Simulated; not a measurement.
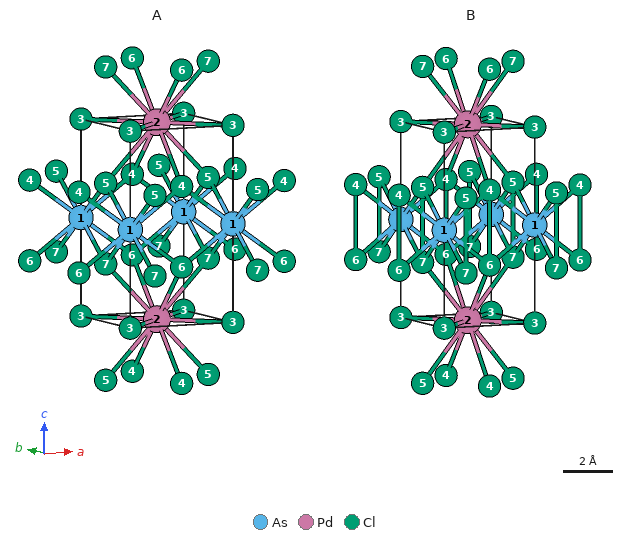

Two geometries of a crystal of AsPdCl5 (built on the SiSnPd5-123 type type), drawn at one scale. One is the start of a relaxation, the other its converged end. The picture is a ball-and-stick view of the cell of the calculation, seen from a free direction.

Computed with an electronic-structure code, DFT, PBEsol, plane waves, PAW. Settings: plane-wave cutoff 420 eV; k-point mesh 4 × 4 × 4; occupations fermi dirac; smearing width 0.03 eV; no spin polarisation; cell and atoms relaxed; force threshold 0.01 eV/Å; at most 120 steps.

Question: Which of the two is the end point?

Answer: Structure B is the relaxed one. After 9 accepted moves (10 points after the start) the energy has fallen by 1.735 eV per cell of the calculation. Largest force component: 0.6 eV/Å at the start, under 0.0001 eV/Å at the end. The pressure goes from −8.80 to 0.00 GPa. At 1 point the geometry stayed and the basis and grid were re-selected for the new cell (energy shift of 2.7 meV per cell of the calculation at most each time). The largest moves relative to the cell, 0.11 Å, are those of Cl4, Cl5, Cl6 and Cl7. Cl6 goes along +c. Pd and As stay in place. Cell: a = b 4.742 → 4.178 Å (−11.9 %), c 8.262 → 8.217 Å (−0.5 %). Volume −22.8 %. Some distances before and after: Pd2–Cl3 3.353 → 2.954 Å, As1–Cl4 2.913 → 2.614 Å, Cl4–Cl6 3.384 → 3.143 Å, Pd2–Cl4 3.401 → 3.286 Å. The space group stays P4/mmm (No. 123). Cost: 24 s on 4 threads of Arm Neoverse V2, with other jobs on the host, peak memory 0.58 GiB.

Limits of the set-up: without a dispersion correction the spacing of layers or molecules that only dispersion holds together is unreliable.
